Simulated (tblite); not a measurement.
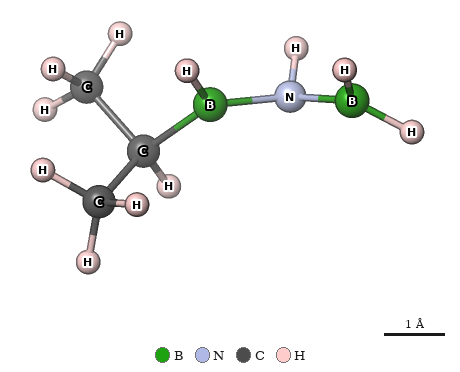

Starting structure of C$_{3}$H$_{11}$B$_{2}$N. The picture is a ball-and-stick view, seen from a free direction.

These are results of tblite, GFN2-xTB geometry optimisation, gas phase, not measurements.

```xyz
17

B     2.9448   -0.3704    0.5182
N     1.8709    0.1448   -0.4283
B     0.5681    0.1415    0.2961
C    -0.7528   -0.2003   -0.5566
C    -1.6001   -1.0955    0.3473
C    -1.4848    1.1209   -0.6806
H     3.7991   -1.0241    0.0787
H     3.0031   -0.0897    1.6794
H     2.1026    1.0386   -0.8766
H     0.3735    0.5518    1.3845
H    -0.5174   -0.6696   -1.5172
H    -2.0240   -1.9353   -0.2630
H    -0.9262   -1.4705    1.1554
H    -2.3933   -0.4468    0.7608
H    -0.7615    1.9380   -0.8545
H    -2.2993    1.0609   -1.3977
H    -1.9097    1.3176    0.3441
```

Predict the outcome.

H9 moves most after the best rigid fit: 1.54 Å. By element the largest moves are H 1.54 Å, N 0.48 Å, B 0.40 Å, C 0.16 Å. Among the contacts that change: B1–N2 1.521 → 1.407 Å, N2–B3 1.491 → 1.412 Å, C6–H17 1.127 → 1.087 Å, C5–H12 1.121 → 1.089 Å. Among the angles between lasting bonds that change: B1–N2–B3 108.3° → 128.4°, N2–B3–H10 126.3° → 118.6°, H15–C6–H16 115.3° → 108.4°. Among other motions, groups turn about C4–C5 by about 45°. After 94 geometry steps the energy has fallen by 2.156 eV.

Final geometry:

```xyz
17

B     3.0970   -0.0126    0.6032
N     1.8557   -0.1502   -0.0453
B     0.5657    0.1145    0.4649
C    -0.7276   -0.1114   -0.4412
C    -1.6770   -1.1291    0.2065
C    -1.4780    1.2112   -0.6539
H     4.0820   -0.2764    0.0253
H     3.1188    0.3631    1.7093
H     1.8876   -0.4809   -1.0025
H     0.4670    0.5042    1.5635
H    -0.4612   -0.4983   -1.4336
H    -2.5606   -1.2789   -0.4127
H    -1.1819   -2.0892    0.3368
H    -1.9985   -0.7775    1.1840
H    -0.8435    1.9379   -1.1574
H    -2.3702    1.0555   -1.2594
H    -1.7822    1.6298    0.3026
```

The end point in the same view:

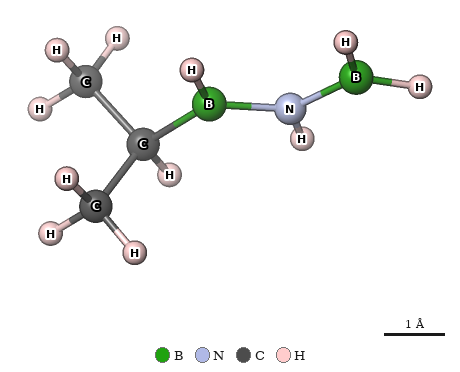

Run time: the GFN2-xTB geometry optimisation behind this (17 atoms in its input) took 0.34 s of wall time on one thread of Arm Neoverse V2, with a peak memory of 0.18 GiB. The host was shared with other jobs, which can slow a run.
